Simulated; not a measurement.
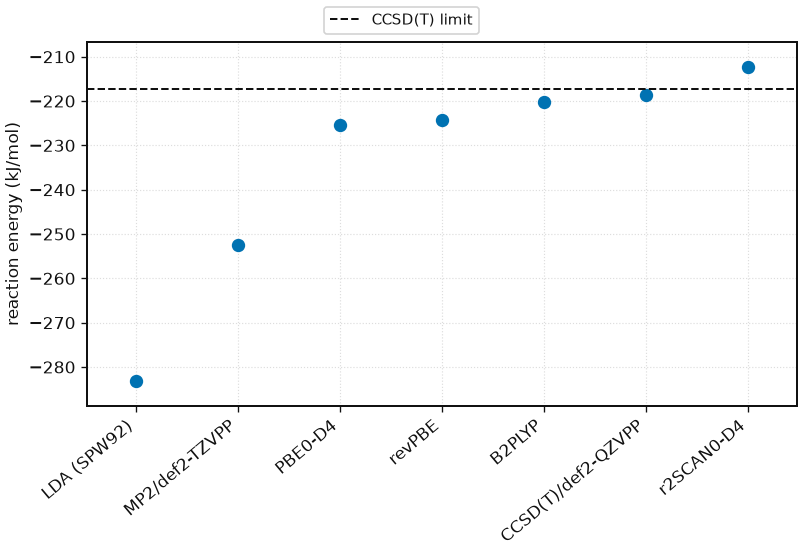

Electronic reaction energy of MgHCl ([MgH][Cl]) + HO ([OH]) [doublet] → MgCl ([Mg][Cl]) [doublet] + H₂O (O) (SMILES in brackets) at several levels (functionals in def2-TZVPP unless a basis is named), isolated molecules at PBE0-D4 triple-zeta geometries, minima by their frequencies, no zero-point or thermal terms. The line is frozen-core CCSD(T) at the basis limit (MP2 extrapolated from triple and quadruple zeta, plus CCSD(T) less MP2 in a smaller set). B2PLYP holds a correlation term that converges slowly with the basis, so part of the distance to the limit is basis error. No dispersion term is added to revPBE and B2PLYP. The distance of MP2/def2-TZVPP and CCSD(T)/def2-QZVPP to the limit includes basis error.

Q: What do zero-point energy and temperature add?

A: Zero-point change 20.2 kJ/mol; at 298.15 K and 1 bar the CCSD(T) limit plus thermal terms gives an enthalpy of reaction of −197.9 and a free energy of −197.4 kJ/mol (harmonic PBE0-D4 modes, ideal gas).

Q: What range do the values span, the line included?

A: From −283.1 kJ/mol (LDA (SPW92)) to −212.3 kJ/mol (r2SCAN0-D4).

Caveats: outer-core shells are correlated without core-valence functions, which makes the correlated values less sure.
